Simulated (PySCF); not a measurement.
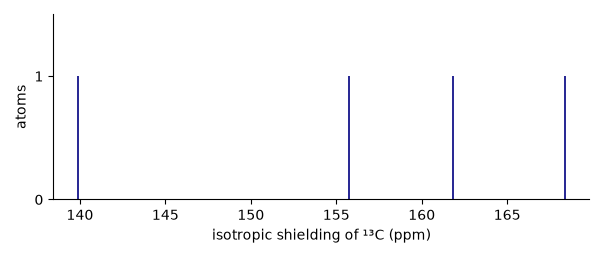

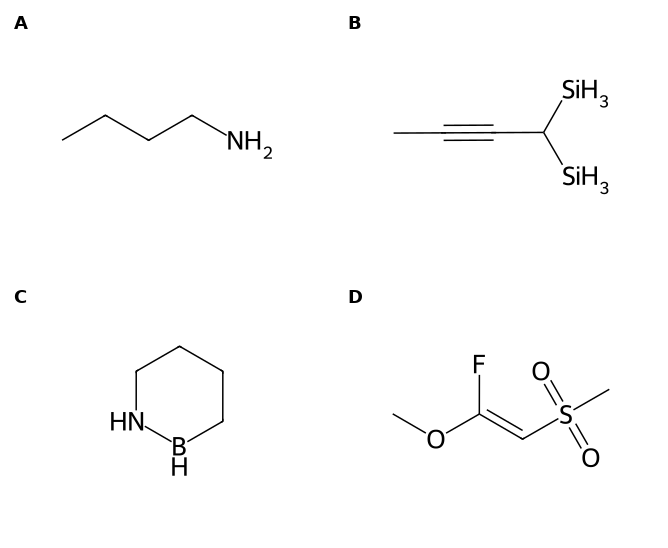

The sticks are computed shieldings of one of the molecules, for one fixed geometry (GFN2-xTB) with near-equal lines merged to their mean. Low shielding means a high chemical shift. Method: GIAO PBE0/pcSseg-1 NMR shielding, non-relativistic, gas phase (PySCF 2.14.0).

Question: Which molecule gives this pattern?

Answer: C, `B1CCCCN1`. Its 4 C atoms give lines at 139.9, 155.7, 161.8, 168.4 ppm.

The geometry is semi-empirical. Around B, Si such bond lengths and angles can be off by a tenth of an ångström or more and by several degrees, and values that hang on the shape move with them.

Cost: 4 timed runs behind this (PBE0/pcSseg-1 NMR shielding; inputs of 16 atoms) took 12 to 31 s of wall time each, on one thread (processor not recorded).
